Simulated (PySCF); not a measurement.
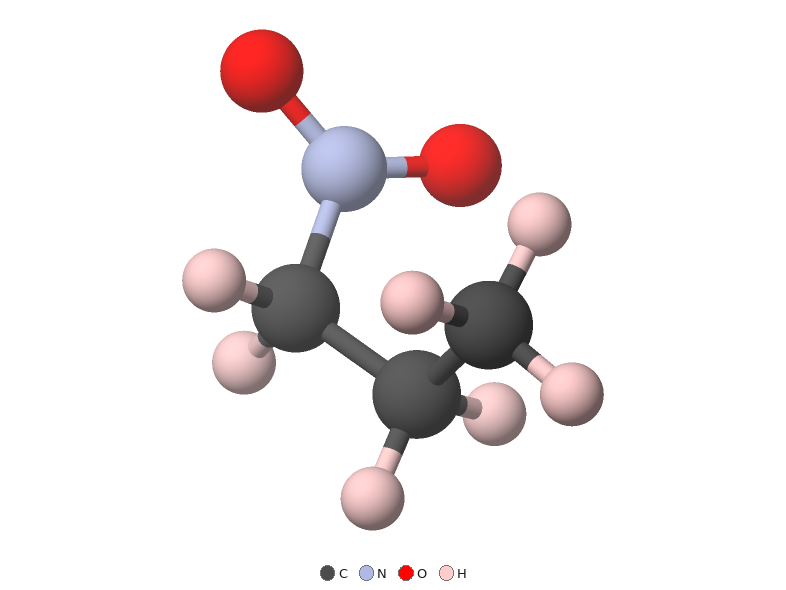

The picture shows a molecular structure as a ball-and-stick model.

Computed geometry: PBE0-D3(BJ)/def2-SVP optimisation. No frequency run is at hand to confirm it as a minimum.

Identify the structure.

Formula C₃H₇NO₂. SMILES: `CCC[N+](=O)[O-]`. It has no ring. The point group is C1. Coordination: 3 C tetrahedral; 1 N trigonal planar.

More results for the same structure follow; atom numbers are the same in all pictures, views and colours differ.

### Bond orders

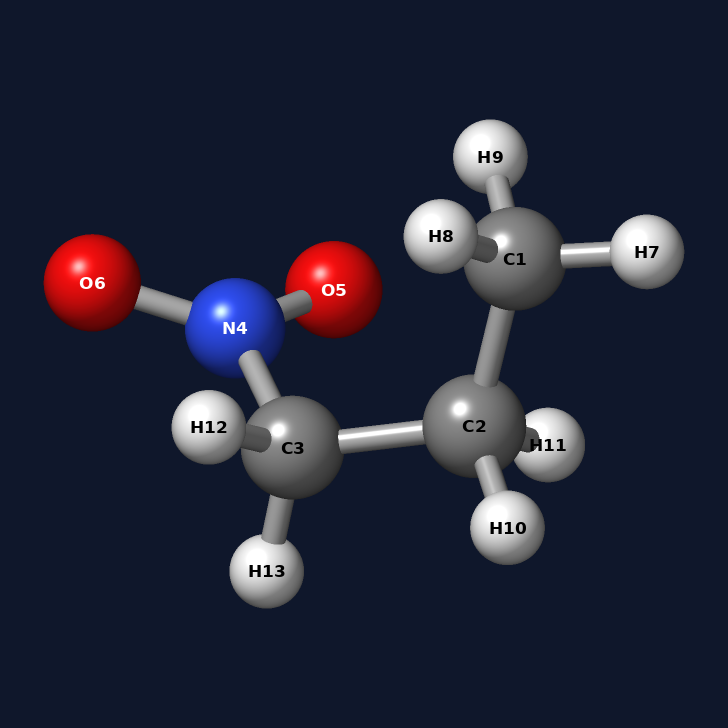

Every bond is drawn as one stick. No frequency run is at hand to confirm it as a minimum. Computed with PBE0/STO-3G (PySCF 2.14.0).

**Which bond has the lowest Mayer bond order?**

C3–N4, 0.79, at 1.502 Å.

List the Mayer bond orders of C1–C2, C1–H7, C1–H8, C1–H9, C2–C3, C2–H10, C2–H11, C3–N4, C3–H12, C3–H13, N4–O5, N4–O6.

```json
{"bond": "C1–C2", "Mayer order": "1.01", "length (Å)": "1.520"}
{"bond": "C1–H7", "Mayer order": "0.98", "length (Å)": "1.100"}
{"bond": "C1–H8", "Mayer order": "0.98", "length (Å)": "1.102"}
{"bond": "C1–H9", "Mayer order": "0.97", "length (Å)": "1.101"}
{"bond": "C2–C3", "Mayer order": "1.00", "length (Å)": "1.512"}
{"bond": "C2–H10", "Mayer order": "0.96", "length (Å)": "1.103"}
{"bond": "C2–H11", "Mayer order": "0.96", "length (Å)": "1.100"}
{"bond": "C3–N4", "Mayer order": "0.79", "length (Å)": "1.502"}
{"bond": "C3–H12", "Mayer order": "0.96", "length (Å)": "1.098"}
{"bond": "C3–H13", "Mayer order": "0.96", "length (Å)": "1.101"}
{"bond": "N4–O5", "Mayer order": "1.45", "length (Å)": "1.209"}
{"bond": "N4–O6", "Mayer order": "1.45", "length (Å)": "1.208"}
```

### NMR shielding

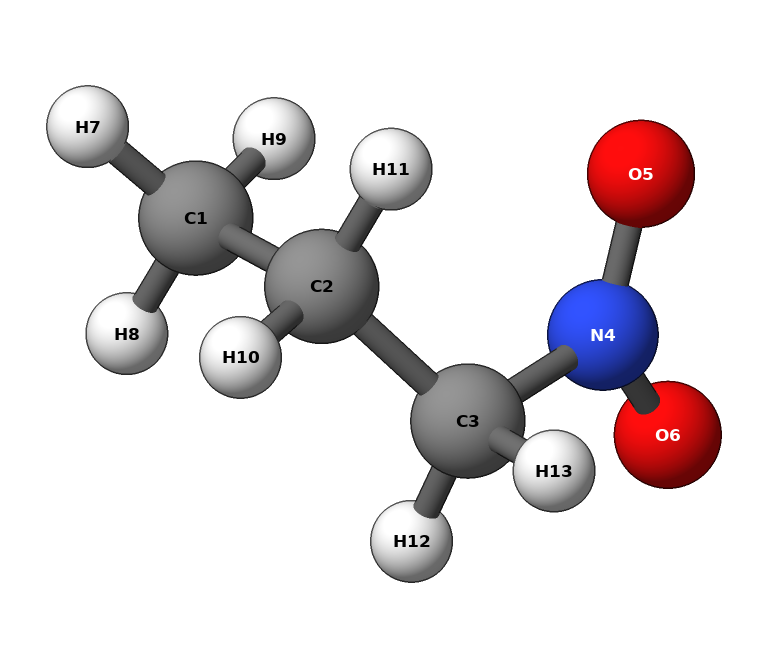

No frequency run is at hand to confirm it as a minimum. Properties computed with GIAO PBE0/6-31G* NMR shielding, non-relativistic, gas phase (PySCF 2.14.0). Principal shieldings σ11 ≤ σ22 ≤ σ33, span Ω = σ33 − σ11, skew κ = 3(σiso − σ22)/Ω.

Give the shielding tensors of the N atoms.

| atom | σ11 | σ22 | σ33 | σiso | Ω | κ |
| --- | --- | --- | --- | --- | --- | --- |
| N4 | −230.8 | −171.1 | 77.6 | −108.1 | 308.4 | 0.61 |

Shieldings and span in ppm.

### Electronic properties

No frequency run is at hand to confirm it as a minimum. Level of theory: PBE0/def2-SVP, gas phase (PySCF 2.14.0).

**What is the dipole moment?**

3.56 D.

**Estimate the LUMO energy (Kohn–Sham orbital).**

−1.52 eV.

**Give the HOMO energy (Kohn–Sham orbital) at this level.**

−8.41 eV.

### Charges

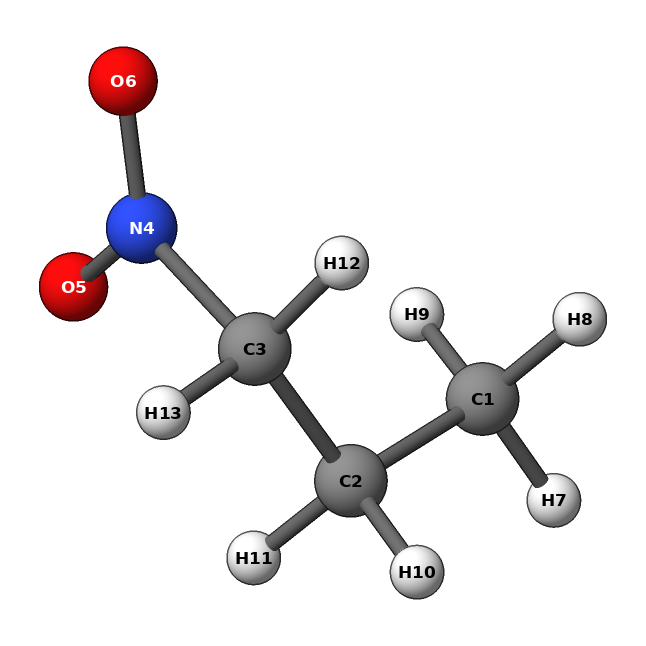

The questions are on IAO charges. No frequency run is at hand to confirm it as a minimum. Properties computed with PBE0/6-311+G(2d,p), gas phase (PySCF 2.14.0).

**Which atom carries the highest charge (most positive or least negative)?**

N4 (0.58 e).

**And the lowest?**

C1 (−0.43 e).

Give the IAO charges atom by atom.

| atom | value (e) |
| --- | --- |
| C1 | −0.43 |
| C2 | −0.26 |
| C3 | −0.21 |
| N4 | 0.58 |
| O5 | −0.39 |
| O6 | −0.39 |
| H7 | 0.15 |
| H8 | 0.14 |
| H9 | 0.15 |
| H10 | 0.15 |
| H11 | 0.16 |
| H12 | 0.17 |
| H13 | 0.18 |

Wall time of the runs with 13 atoms in the input: PBE0/STO-3G NMR shielding, 2.8 s; PBE0/6-31G* NMR shielding, 7.7 s; PBE0/def2-SVP NMR shielding, 9 s; PBE0/6-311+G(2d,p) NMR shielding, 20 s; PBE0-D3(BJ)/def2-SVP geometry optimisation, 82 s. They ran on one thread of Arm Neoverse V1. This isn't a like-for-like benchmark. The hosts were shared with other jobs, which can slow a run.
